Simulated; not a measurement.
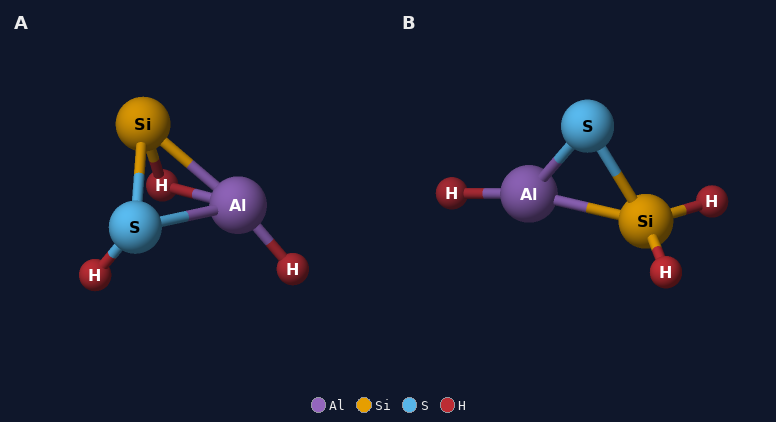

2 stationary structures of one formula. Geometries: PBE0-D4/def2-TZVP. Electronic energies: PBE-D4/def2-TZVPP, without zero-point energy. No frequency run is at hand to confirm each as a minimum.

Question: Which structure is the most stable?

Answer: B is lowest (Cs); A lies 1.177 eV above it (C1).

Give E(B) − E(A) in eV at these levels too: ωB97M-V/def2-TZVPP; B3LYP-D4/def2-TZVPP; PBE0-D4/def2-TZVP; PBE-D4/def2-TZVPP; RHF-CCSD(T) (frozen core)/def2-TZVPP; PBE0-D4/def2-TZVPP; r2SCAN-D4/def2-TZVPP.

| level | E(B) − E(A) (eV) |
| --- | --- |
| ωB97M-V/def2-TZVPP | −1.330 |
| B3LYP-D4/def2-TZVPP | −1.327 |
| PBE0-D4/def2-TZVP | −1.337 |
| PBE-D4/def2-TZVPP | −1.177 |
| RHF-CCSD(T) (frozen core)/def2-TZVPP | −1.381 |
| PBE0-D4/def2-TZVPP | −1.322 |
| r2SCAN-D4/def2-TZVPP | −1.397 |

Cost: 14 timed runs behind this (inputs of 6 atoms) took 1.9 to 22 s of wall time each (median 4.5 s), on 2 threads of Arm Neoverse V1. The hosts were shared with other jobs. The program was a development build.
